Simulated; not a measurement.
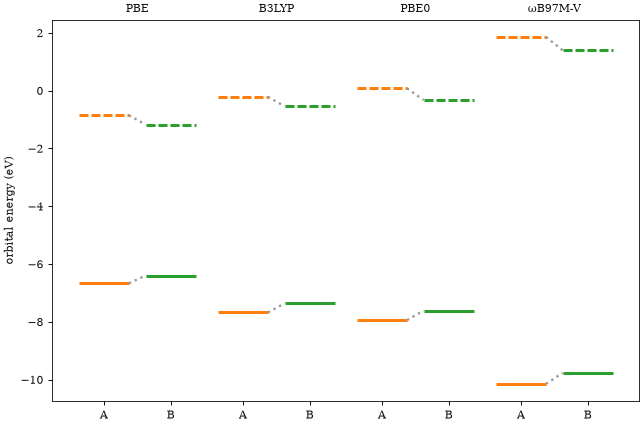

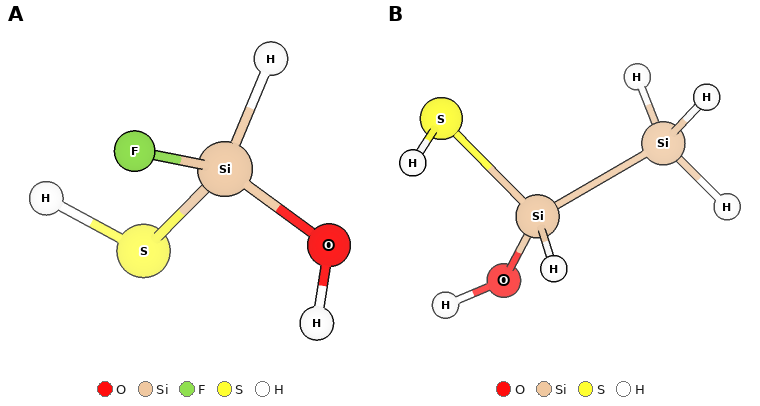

One change: A, SiH₃SOF (SMILES O[Si@H](F)S), becomes B, Si₂H₆SO (SMILES O[Si@@H]([SiH3])S). F on Si is replaced by SiH₃. HOMO (solid) and LUMO (dashed) computed in def2-TZVPP at PBE0-D4/def2-TZVP geometries, both minima by their frequencies, gas phase. Empty levels above zero depend strongly on the basis.

**What does the change do to HOMO and LUMO?**

PBE: the HOMO rises by 0.27 eV, the LUMO falls by 0.32 eV, and the separation goes from 5.82 to 5.23 eV. B3LYP: the HOMO rises by 0.32 eV, the LUMO falls by 0.33 eV, and the separation goes from 7.46 to 6.82 eV. PBE0: the HOMO rises by 0.33 eV, the LUMO falls by 0.41 eV, and the separation goes from 8.02 to 7.28 eV. ωB97M-V: the HOMO rises by 0.38 eV, the LUMO falls by 0.46 eV, and the separation goes from 12.01 to 11.16 eV.

**Do the functionals agree on the effect?**

They agree on the direction for both levels; the HOMO shift lies between 0.27 and 0.38 eV and the LUMO shift between −0.46 and −0.32 eV, while the separations themselves differ by up to 6.2 eV between functionals.
